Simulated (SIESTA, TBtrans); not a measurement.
# Green-function transport: 17 atomic layers of AlAs(001), As-terminated, between Pd(100) leads (relaxed at zero bias, lead layers held), part 2 of 3

Aim: how much does the transmission of 17 atomic layers of AlAs(001), As-terminated, between Pd(100) leads (relaxed at zero bias, lead layers held) hang on the level of theory, and what does each level cost? The current runs along the third cell vector; the first and last atoms are layers of the leads.

SIESTA 5.4.2 and TBtrans 5.4.2; PBE, numerical atomic orbitals (DZP), PseudoDojo norm-conserving files converted to PSML; other levels are named step by step (the session's first sound run).

So far. Step 2 (Relaxation with the leads held): The path lists 4 of the run's 5 geometries; the energy of the last one is missing from the table. From the first geometry to the last the energy changes by -0.304 eV. Step 3 (Bulk run of the lead): SIESTA lists orbital radii in bohr. The longest on the lead's atoms, 7.50 bohr, is 3.97 Å, so two such orbitals overlap up to 7.94 Å; the nearest atoms of layers two apart are 10.05 Å apart.

In doubt: a PseudoDojo file used here is known to give poor structures and forces, which bears on pressures, cells, forces and phonons.

**4. The junction at zero bias, case PBE, DZP, periodic**

This step: PBE, numerical atomic orbitals (DZP), PseudoDojo norm-conserving files converted to PSML; periodic run of the junction (SIESTA 5.4.2).

System of this step: 17 atomic layers of AlAs(001), As-terminated, between Pd(100) leads as built, then relaxed. The cell holds 43 atoms: 26 Pd, 9 As and 8 Al. Cell: a = 3.940 Å, b = 3.940 Å, c = 50.704 Å, α = 90.0°, β = 90.0°, γ = 90.0°. Regions: left electrode layer, 8 atoms (8 Pd); scattering region, 27 atoms (10 Pd, 9 As and 8 Al); right electrode layer, 8 atoms (8 Pd). The structure's axis is c.

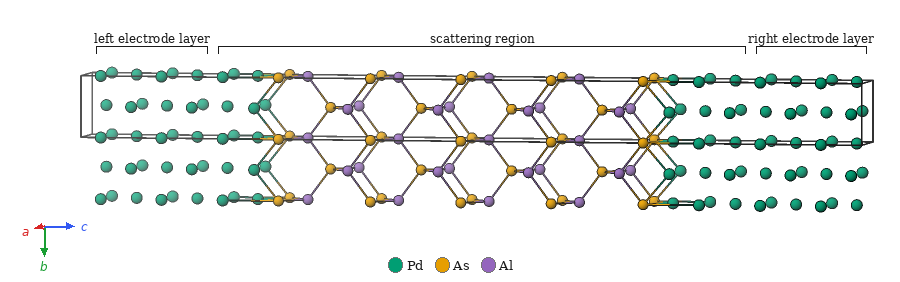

The cell of this step (palladium teal, arsenic orange, aluminium purple). 1×2×1 cells are drawn. Some periodic images of atoms are drawn too.

The junction runs as a periodic cell, and its Hamiltonian is saved for the transmission.

Input file DEV.fdf:

```
SystemLabel DEV
NumberOfAtoms 43
NumberOfSpecies 3
%block ChemicalSpeciesLabel
  1 46 Pd
  2 33 As
  3 13 Al
%endblock ChemicalSpeciesLabel
LatticeConstant 1.0 Ang
%block LatticeVectors
  3.940000 0.000000 0.000000
  0.000000 3.940000 0.000000
  0.000000 0.000000 50.703540
%endblock LatticeVectors
AtomicCoordinatesFormat Ang
%block AtomicCoordinatesAndAtomicSpecies
  0.000000 0.000000 0.985000 1
  1.970000 1.970000 0.985000 1
  1.970000 0.000000 2.955000 1
  0.000000 1.970000 2.955000 1
  0.000000 0.000000 4.925000 1
  1.970000 1.970000 4.925000 1
  1.970000 0.000000 6.895000 1
  0.000000 1.970000 6.895000 1
  -0.000000 0.000000 8.901525 1
  1.970000 1.970000 8.850460 1
  1.970000 0.000000 10.825583 1
  0.000000 1.970000 10.945182 1
  0.000000 -0.000000 12.523754 2
  1.970000 0.000000 14.072051 3
  1.970000 1.970000 15.549133 2
  0.000000 1.970000 17.027295 3
  0.000000 -0.000000 18.494562 2
  1.970000 0.000000 19.963178 3
  1.970000 1.970000 21.429017 2
  0.000000 1.970000 22.897408 3
  -0.000000 0.000000 24.364444 2
  1.970000 0.000000 25.833055 3
  1.970000 1.970000 27.299916 2
  0.000000 1.970000 28.767315 3
  -0.000000 0.000000 30.234420 2
  1.970000 0.000000 31.703320 3
  1.970000 1.970000 33.180461 2
  -0.000000 1.970000 34.659937 3
  0.000000 0.000000 36.206418 2
  1.970000 0.000000 37.788607 1
  -0.000000 1.970000 37.907641 1
  -0.000000 0.000000 39.833647 1
  1.970000 1.970000 39.883076 1
  1.970000 -0.000000 41.845322 1
  -0.000000 1.970000 41.832724 1
  0.000000 0.000000 43.808540 1
  1.970000 1.970000 43.808540 1
  1.970000 0.000000 45.778540 1
  0.000000 1.970000 45.778540 1
  0.000000 0.000000 47.748540 1
  1.970000 1.970000 47.748540 1
  1.970000 0.000000 49.718540 1
  0.000000 1.970000 49.718540 1
%endblock AtomicCoordinatesAndAtomicSpecies
XC.Functional GGA
XC.Authors PBE
PAO.BasisSize DZP
PAO.EnergyShift 0.01 Ry
PAO.SplitNorm 0.15
Mesh.Cutoff 300 Ry
ElectronicTemperature 300 K
Spin non-polarized
MaxSCFIterations 200
SCF.MustConverge true
SCF.DM.Tolerance 0.0001
SCF.H.Tolerance 0.001 eV
SCF.Mixer.Method Pulay
SCF.Mixer.Weight 0.05
SCF.Mixer.History 10
WriteMullikenPop 1
%block kgrid.MonkhorstPack
  8 0 0 0.0
  0 8 0 0.0
  0 0 2 0.0
%endblock kgrid.MonkhorstPack
%block TS.Elecs
  Left
  Right
%endblock TS.Elecs
%block TS.Elec.Left
  HS ELEC.TSHS
  DM-init bulk
  chemical-potential Left
  semi-inf-direction -A3
  electrode-position 1
  bulk true
  Eta 0.0001 eV
  Out-of-core false
  tbt.Out-of-core false
%endblock TS.Elec.Left
%block TS.Elec.Right
  HS ELEC.TSHS
  DM-init bulk
  chemical-potential Right
  semi-inf-direction +A3
  electrode-position end -1
  bulk true
  Eta 0.0001 eV
  Out-of-core false
  tbt.Out-of-core false
%endblock TS.Elec.Right
%block TS.ChemPots
  Left
  Right
%endblock TS.ChemPots
%block TS.ChemPot.Left
  mu V/2
  contour.eq
    begin
      C-Left
      T-Left
    end
%endblock TS.ChemPot.Left
%block TS.Contour.C-Left
  part circle
  from -110.0 eV + V/2 to -10 kT + V/2
  points 40
  method g-legendre
%endblock TS.Contour.C-Left
%block TS.Contour.T-Left
  part tail
  from prev to inf
  points 10
  method g-fermi
%endblock TS.Contour.T-Left
%block TS.ChemPot.Right
  mu -V/2
  contour.eq
    begin
      C-Right
      T-Right
    end
%endblock TS.ChemPot.Right
%block TS.Contour.C-Right
  part circle
  from -110.0 eV - V/2 to -10 kT - V/2
  points 40
  method g-legendre
%endblock TS.Contour.C-Right
%block TS.Contour.T-Right
  part tail
  from prev to inf
  points 10
  method g-fermi
%endblock TS.Contour.T-Right
TS.Elecs.Neglect.Principal true
TS.Contours.Eq.Pole 2.5 eV
%block TS.Contours.nEq
  neq
%endblock TS.Contours.nEq
%block TS.Contour.nEq.neq
  part line
  from -|V|/2 - 5 kT to |V|/2 + 5 kT
  delta 0.02 eV
  method mid-rule
%endblock TS.Contour.nEq.neq
Diag.ParallelOverK true
SaveElectrostaticPotential true
DM.UseSaveDM true
SolutionMethod diagon
TS.HS.Save true
```

Started as:

```
> OMP_NUM_THREADS=1 mpirun -n 4 siesta DEV.fdf > periodic.scf0.out
```

What it wrote:

```text
[set-up: chosen lines alone; mixer, timer, moment and ruler lines and repeats of a warning are left out throughout]
                           *  WELCOME TO SIESTA  *
reinit: Reading from file DEV.fdf
reinit: System Label: DEV
Semicore shell(s) with  8 electrons included in the valence for Pd
Semicore shell(s) with 10 electrons included in the valence for As
# WARNING: This information might be incomplete!
siesta: System type = bulk
initatomlists: Number of atoms, orbitals, and projectors:     43   760   774
redata: Spin configuration                          = none
redata: Mesh Cutoff                                 =   300.0000 Ry
redata: Max. number of SCF Iter                     =      200
Total number of electrons:   627.000000
siesta: k-grid: Number of k-points = 77
Attempting to read DM from file... Failed...
InitMesh: MESH = 48 x 48 x 540 = 1244160
InitMesh: Mesh cutoff (required, used) =   300.000   313.482 Ry
[...]
iscf     Eharris(eV)        E_KS(eV)     FreeEng(eV)     dDmax    Ef(eV) dHmax(eV)
   scf:    1  -121940.739262  -122220.048757  -122220.170642  1.324369 -4.785607 69.313485
   scf:    2   -59378.393450  -102088.434680  -102088.529844  0.672251 -2.799043**********
   scf:    3  -121865.056289  -122249.211742  -122249.327617  0.672884 -4.658208 28.895921
   scf:    4  -121916.840685  -122200.860949  -122200.986092  0.201919 -4.732064 82.235862
   scf:    5  -122194.215764  -122274.511784  -122274.635805  0.099084 -4.736859 47.522968
   scf:    6  -122286.647021  -122298.203121  -122298.327631  0.039441 -4.736874 22.310146
   scf:    7  -122306.241477  -122303.773419  -122303.898403  0.034355 -4.738901 11.893850
   scf:    8  -122301.231084  -122303.600168  -122303.726557  0.021227 -4.739872 14.538792
   scf:    9  -122306.609050  -122305.790479  -122305.919065  0.022305 -4.741574 10.122863
   scf:   10  -122309.027991  -122307.718818  -122307.850537  0.034312 -4.747476  5.948263
   scf:   11  -122308.831742  -122308.503545  -122308.637279  0.043346 -4.755511  3.301659
   scf:   12  -122308.589681  -122308.605656  -122308.739615  0.007139 -4.753777  2.303771
   scf:   13  -122308.449172  -122308.608516  -122308.743694  0.016963 -4.739627  1.168136
   scf:   14  -122308.697551  -122308.669225  -122308.804798  0.007256 -4.722862  0.297026
   scf:   15  -122308.696754  -122308.686498  -122308.822617  0.006217 -4.705120  0.283673
   scf:   16  -122308.685503  -122308.687317  -122308.823493  0.000664 -4.704604  0.188545
   scf:   17  -122308.690015  -122308.689341  -122308.825690  0.001671 -4.700737  0.257534
   scf:   18  -122308.689374  -122308.689709  -122308.826315  0.001291 -4.697985  0.214113
   scf:   19  -122308.689819  -122308.690184  -122308.826973  0.000825 -4.696168  0.147691
   scf:   20  -122308.689896  -122308.690173  -122308.827291  0.000982 -4.696093  0.108077
   scf:   21  -122308.689819  -122308.690079  -122308.827311  0.000418 -4.695431  0.085053
   scf:   22  -122308.689834  -122308.690044  -122308.827451  0.000580 -4.695293  0.064781
   scf:   23  -122308.689919  -122308.690064  -122308.827533  0.000322 -4.695668  0.040762
   scf:   24  -122308.689854  -122308.690004  -122308.827551  0.000298 -4.695380  0.034778
   scf:   25  -122308.689984  -122308.689994  -122308.827548  0.000051 -4.695414  0.040640
   scf:   26  -122308.690045  -122308.690038  -122308.827585  0.000228 -4.695819  0.008603
   scf:   27  -122308.690044  -122308.690041  -122308.827589  0.000036 -4.695781  0.008850
   scf:   28  -122308.690051  -122308.690047  -122308.827599  0.000162 -4.695429  0.003300
   scf:   29  -122308.690052  -122308.690050  -122308.827601  0.000032 -4.695365  0.003254
   scf:   30  -122308.690038  -122308.690044  -122308.827601  0.000021 -4.695313  0.002353
   scf:   31  -122308.690050  -122308.690047  -122308.827601  0.000026 -4.695294  0.005382
   scf:   32  -122308.690052  -122308.690050  -122308.827602  0.000019 -4.695289  0.003445
   scf:   33  -122308.690047  -122308.690049  -122308.827602  0.000010 -4.695288  0.003584
   scf:   34  -122308.690060  -122308.690055  -122308.827603  0.000050 -4.695298  0.002074
   scf:   35  -122308.690067  -122308.690061  -122308.827604  0.000032 -4.695300  0.001515
   scf:   36  -122308.690063  -122308.690062  -122308.827604  0.000004 -4.695301  0.001082
   scf:   37  -122308.690065  -122308.690063  -122308.827604  0.000007 -4.695301  0.001404
   scf:   38  -122308.690065  -122308.690064  -122308.827604  0.000003 -4.695304  0.001137
   scf:   39  -122308.690064  -122308.690064  -122308.827604  0.000002 -4.695308  0.001068
   scf:   40  -122308.690064  -122308.690064  -122308.827604  0.000004 -4.695299  0.001185
   scf:   41  -122308.690064  -122308.690064  -122308.827604  0.000005 -4.695297  0.001029
   scf:   42  -122308.690065  -122308.690064  -122308.827604  0.000018 -4.695292  0.000371
SCF Convergence by DM+H criterion
max |DM_out - DM_in|         :     0.0000181131
max |H_out - H_in|      (eV) :     0.0003711672
SCF cycle converged after 42 iterations
[...]
siesta: E_KS(eV) =          -122308.6901
[...]
Max    0.175405    constrained
[...]
siesta: Final energy (eV):
siesta:  Band Struct. =  -19284.215620
siesta:       Kinetic =   50985.909957
siesta:       Hartree =  612293.490311
siesta:         Edftu =       0.000000
siesta:       Eso     =       0.000000
siesta:    Ext. field =       0.000000
siesta:         Exch. =  -19842.410268
siesta:         Corr. =   -1176.416613
siesta:     Bulk bias =       0.000000
siesta:   Exch.-corr. =  -21018.826881
siesta:  Ion-electron =-1278316.209860
siesta:       Ion-ion =  513746.946408
siesta:       Ekinion =       0.000000
siesta: D3 dispersion =       0.000000
siesta:         Total = -122308.690064
siesta:         Fermi =      -4.695292
[...]
WARNING: BASIS_ENTHALPY and BASIS_HARRIS_ENTHALPY files are deprecated. They will be removed in future releases.
[...]
Job completed
Job completed
```

It took 22 min on 4 MPI ranks of Arm Neoverse V2, shared host; peak memory 2 GiB.

Numbers from this step:

- free energy: -122308.8276 eV
- Fermi energy: -4.695 eV
- orbitals: 760
- lead step: 0.01225 eV

This run is periodic; the leads' self-energies come in only at the next step. Counted from each run's Fermi level, the end layer's on-site energies lie 0.012 eV from those of the bulk electrode, a small step on average.

**5. Transmission at zero bias, case PBE, DZP, periodic**

This step: PBE, numerical atomic orbitals (DZP), PseudoDojo norm-conserving files converted to PSML; Hamiltonian of the periodic cell between leads' self-energies (TBtrans 5.4.2).

T(E) comes from the Green function of the saved Hamiltonian with both leads attached, energy by energy.

Input file TBT.fdf:

```
TS.Voltage 0 eV
TBT.HS DEV.TSHS
%block TBT.k
  14 0 0 0.0
  0 14 0 0.0
  0 0 1 0.0
%endblock TBT.k
%block TBT.Contour.line
  from -1.02 eV to 1.02 eV
  delta 0.04 eV
  method mid-rule
%endblock TBT.Contour.line
TBT.T.Bulk true
TBT.DOS.Gf true
TBT.T.Eig 0
TBT.Elecs.Eta 0.0001 eV
%include DEV.fdf
```

Started as:

```
> OMP_NUM_THREADS=1 mpirun -n 4 tbtrans TBT.fdf > periodic.tbt0.out
```

What it wrote:

```text
[set-up: chosen lines alone; mixer, timer, moment and ruler lines and repeats of a warning are left out throughout]
                           *  WELCOME TO TBtrans  *
reinit: Reading from file TBT.fdf
reinit: System Label: DEV
tbt: Number of transport k-points = 100
tbt: Electronic temperature (reference)             =  300.0000 K
tbt: No applied bias
tbt:           >> Electrodes <<
tbt: >> Left
tbt:   Chemical shift                               =    0.000000 eV
tbt:   Electronic temperature                       =  300.000000 K
tbt:   Electrode self-energy imaginary Eta          =  0.1000E-03 eV
tbt: >> Right
tbt:   Chemical shift                               =    0.000000 eV
tbt:   Electronic temperature                       =  300.000000 K
tbt:   Electrode self-energy imaginary Eta          =  0.1000E-03 eV
ts:              >> TBtrans contour <<
 Left principal cell is perfect!
 Right principal cell is perfect!
Region (27): [A]-device
  [ 9 -- 35 ]
  [ 1 -- 8 ]
  [ 9 -- 14 ]
  [ 36 -- 43 ]
  [ 29 -- 35 ]
Region (5): [TRI] device region
tbt: [memory] sum of electrode and sparse: 18.170 MB
tbt: Estimated file size of DEV.TBT.nc: 14.855 MB
[...]
Currents (ensure entire Fermi function window):
Left -> Right, V [V] / I [A]:  0.00000     V /  0.00000     A
Left -> Right, V [V] / P [W]:  0.00000     V /  0.00000     W
```

The job ended after 6.9 min (4 MPI ranks; peak memory 0.26 GiB).

Numbers from this step:

```
transmission at the Fermi level : 1.89e-4
open channels of the lead       : 3.163
conductance                     : 1.89e-4 G₀
conductance per area            : 9.46e10 S/m²
```

One spin. The transmission by energy, zero at the Fermi level:

| energy (eV) | transmission |
| --- | --- |
| -1.000 | 0.00938 |
| -0.800 | 5.5e-4 |
| -0.600 | 2.3e-4 |
| -0.400 | 1.7e-4 |
| -0.200 | 2.5e-4 |
| 0.000 | 1.9e-4 |
| 0.200 | 1.2e-4 |
| 0.400 | 1.2e-4 |
| 0.600 | 4.8e-4 |
| 0.800 | 0.0172 |
| 0.880 | 0.0202 |
| 1.000 | 0.0291 |

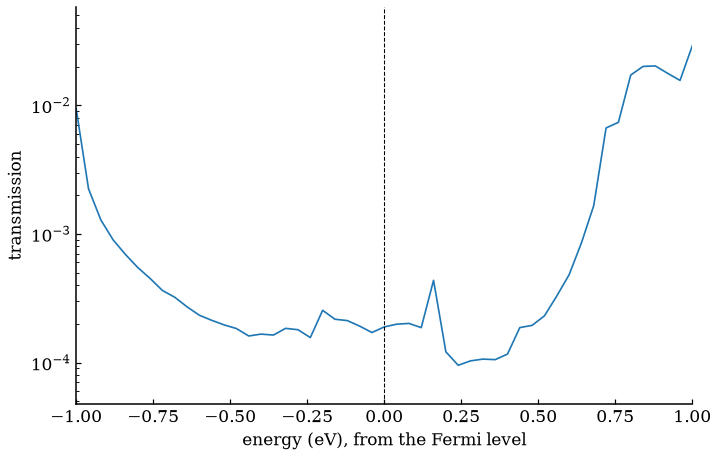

Transmission against energy.

At the mean Fermi level; k in fractions of b1, b2. Transmission by k, the first 40 of 100 rows:

| k1 | k2 | weight | t |
| --- | --- | --- | --- |
| -0.4286 | 0 | 0.0102 | 4.50e-4 |
| -0.3571 | 0 | 0.0102 | 2.43e-4 |
| -0.2857 | 0 | 0.0102 | 5.07e-4 |
| -0.2143 | 0 | 0.0102 | 2.50e-4 |
| -0.1429 | 0 | 0.0102 | 4.80e-4 |
| -0.07143 | 0 | 0.0102 | 0.001629 |
| 0 | 0 | 0.005102 | 0.005305 |
| 0.5 | 0 | 0.005102 | 4.19e-4 |
| -0.4286 | 0.07143 | 0.0102 | 2.48e-4 |
| -0.3571 | 0.07143 | 0.0102 | 1.89e-4 |
| -0.2857 | 0.07143 | 0.0102 | 6.21e-4 |
| -0.2143 | 0.07143 | 0.0102 | 1.28e-4 |
| -0.1429 | 0.07143 | 0.0102 | 5.90e-4 |
| -0.07143 | 0.07143 | 0.0102 | 4.04e-4 |
| 0 | 0.07143 | 0.0102 | 0.001423 |
| 0.07143 | 0.07143 | 0.0102 | 4.04e-4 |
| 0.1429 | 0.07143 | 0.0102 | 5.90e-4 |
| 0.2143 | 0.07143 | 0.0102 | 1.28e-4 |
| 0.2857 | 0.07143 | 0.0102 | 6.21e-4 |
| 0.3571 | 0.07143 | 0.0102 | 1.89e-4 |
| 0.4286 | 0.07143 | 0.0102 | 2.48e-4 |
| 0.5 | 0.07143 | 0.0102 | 1.92e-4 |
| -0.4286 | 0.1429 | 0.0102 | 1.66e-6 |
| -0.3571 | 0.1429 | 0.0102 | 1.25e-5 |
| -0.2857 | 0.1429 | 0.0102 | 7.09e-6 |
| -0.2143 | 0.1429 | 0.0102 | 8.73e-5 |
| -0.1429 | 0.1429 | 0.0102 | 2.83e-5 |
| -0.07143 | 0.1429 | 0.0102 | 2.25e-4 |
| 0 | 0.1429 | 0.0102 | 4.36e-4 |
| 0.07143 | 0.1429 | 0.0102 | 2.25e-4 |
| 0.1429 | 0.1429 | 0.0102 | 2.83e-5 |
| 0.2143 | 0.1429 | 0.0102 | 8.73e-5 |
| 0.2857 | 0.1429 | 0.0102 | 7.09e-6 |
| 0.3571 | 0.1429 | 0.0102 | 1.25e-5 |
| 0.4286 | 0.1429 | 0.0102 | 1.66e-6 |
| 0.5 | 0.1429 | 0.0102 | 3.35e-7 |
| -0.4286 | 0.2143 | 0.0102 | 1.54e-7 |
| -0.3571 | 0.2143 | 0.0102 | 4.32e-8 |
| -0.2857 | 0.2143 | 0.0102 | 2.58e-6 |
| -0.2143 | 0.2143 | 0.0102 | 8.00e-6 |

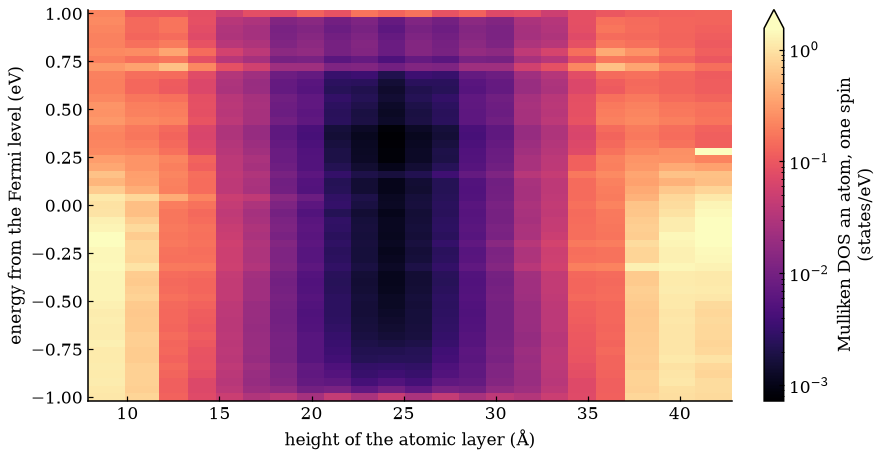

Mulliken DOS an atom, one spin over height of the atomic layer and energy from the Fermi level.

One spin. Open channels of the lead against energy, zero at the Fermi level:

| energy (eV) | open channels of the lead |
| --- | --- |
| -1.000 | 4.45 |
| -0.800 | 4.30 |
| -0.600 | 4.65 |
| -0.400 | 4.77 |
| -0.200 | 4.65 |
| 0.000 | 3.16 |
| 0.200 | 1.68 |
| 0.400 | 1.23 |
| 0.600 | 1.29 |
| 0.800 | 1.33 |
| 1.000 | 1.45 |

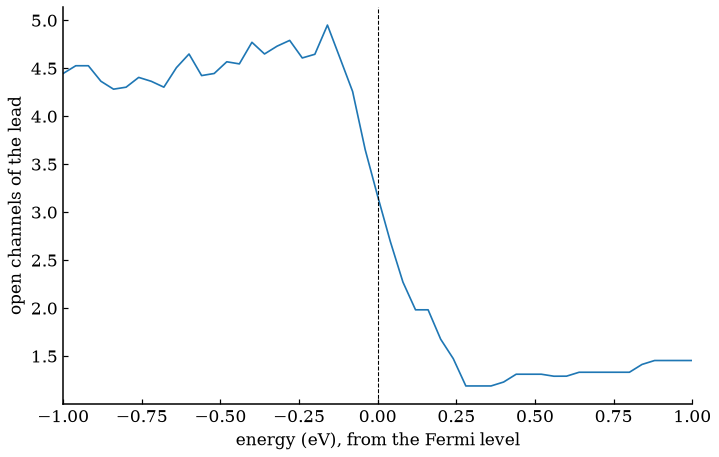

Open channels of the lead against energy.

One spin; device region. Table of density of states, device by energy, zero at the Fermi level; read off at these points:

| energy (eV) | density of states, device (states/eV) |
| --- | --- |
| -1.000 | 9.84 |
| -0.880 | 9.51 |
| -0.760 | 9.41 |
| -0.640 | 9.33 |
| -0.520 | 9.74 |
| -0.400 | 10.5 |
| -0.320 | 13.6 |
| -0.280 | 12.0 |
| -0.160 | 13.5 |
| -0.040 | 9.98 |
| 0.000 | 9.48 |
| 0.040 | 9.78 |
| 0.160 | 5.87 |
| 0.280 | 8.47 |
| 0.400 | 2.26 |
| 0.520 | 2.74 |
| 0.640 | 1.91 |
| 0.720 | 4.75 |
| 0.760 | 2.22 |
| 0.800 | 3.44 |
| 0.880 | 2.08 |
| 1.000 | 3.03 |

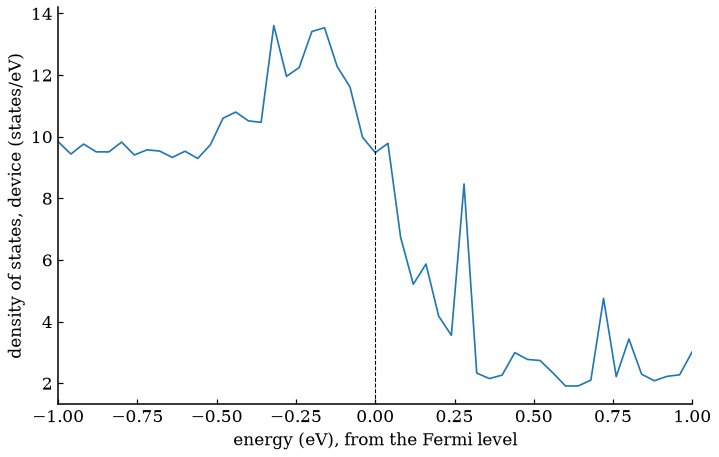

Density of states, device against energy.

The conductance is 1.9e-4 G0. By hand: With G0 = 2e²/h = 77.48 µS, G = 1.9e-4 × 77.48 µS = 0.0147 µS, a resistance of 68.1 MΩ a cell. Per area that is a resistance of 10.6 Ω µm². The largest transmission lies at normal incidence, 0.0053.

**6. The junction at zero bias, case basis SZP**

This step: PBE, numerical atomic orbitals (SZP), PseudoDojo norm-conserving files converted to PSML; periodic run of the junction (SIESTA 5.4.2).

Changed here: basis SZP. A smaller basis is cheaper as a rule and a larger one more complete; the conductance shows what that is worth. The electrode was run again at this level first.

Edit DEV.fdf of step 4 so:

```diff
@@ -62,3 +62,3 @@
 XC.Authors PBE
-PAO.BasisSize DZP
+PAO.BasisSize SZP
 PAO.EnergyShift 0.01 Ry
@@ -93,3 +93,3 @@
   Eta 0.0001 eV
-  Out-of-core false
+  Out-of-core true
   tbt.Out-of-core false
@@ -104,3 +104,3 @@
   Eta 0.0001 eV
-  Out-of-core false
+  Out-of-core true
   tbt.Out-of-core false
```

Started as:

```
> OMP_NUM_THREADS=1 mpirun -n 4 siesta DEV.fdf > szp.scf0.out
```

What it wrote:

```text
[...]
initatomlists: Number of atoms, orbitals, and projectors:     43   536   774
siesta: k-grid: Number of k-points = 77
Attempting to read DM from file... Failed...
InitMesh: MESH = 48 x 48 x 540 = 1244160
[...]
iscf     Eharris(eV)        E_KS(eV)     FreeEng(eV)     dDmax    Ef(eV) dHmax(eV)
[...]
scf:   31  -122294.402856  -122294.402853  -122294.541385  0.000039 -4.953517  0.002195
   scf:   32  -122294.402850  -122294.402851  -122294.541385  0.000015 -4.953527  0.001932
   scf:   33  -122294.402853  -122294.402852  -122294.541385  0.000010 -4.953524  0.001027
   scf:   34  -122294.402852  -122294.402852  -122294.541385  0.000007 -4.953515  0.000779
[...]
SCF Convergence by DM+H criterion
max |DM_out - DM_in|         :     0.0000073748
max |H_out - H_in|      (eV) :     0.0007789479
SCF cycle converged after 34 iterations
siesta:         Total = -122294.402852
siesta:         Fermi =      -4.953515
Job completed
```

Elapsed: 7.2 min, on 4 MPI ranks; peak memory 1.6 GiB.

This step gave:

- free energy: -122294.5414 eV
- Fermi energy: -4.954 eV
- orbitals: 536
- lead step: 0.01661 eV

Counted from each run's Fermi level, the end layer's on-site energies lie 0.017 eV from those of the bulk electrode, a small step on average. The largest force on an atom between the electrode layers is 0.49 eV/Å.

(Continued in part 3 of 3.)

[Logs are printed without paths, hosts, clocks, repeated set-up lines and the standing remarks that a program may print on its own settings, such as how far it seeks lower states.]

[Hosts, paths, dates, database ids (printed as entryN), source tags and the programs' standing remarks are cut or masked in the printed files.]

[The hand estimate by Mott's formula is printed only where it lies within 25 % of the full integral.]
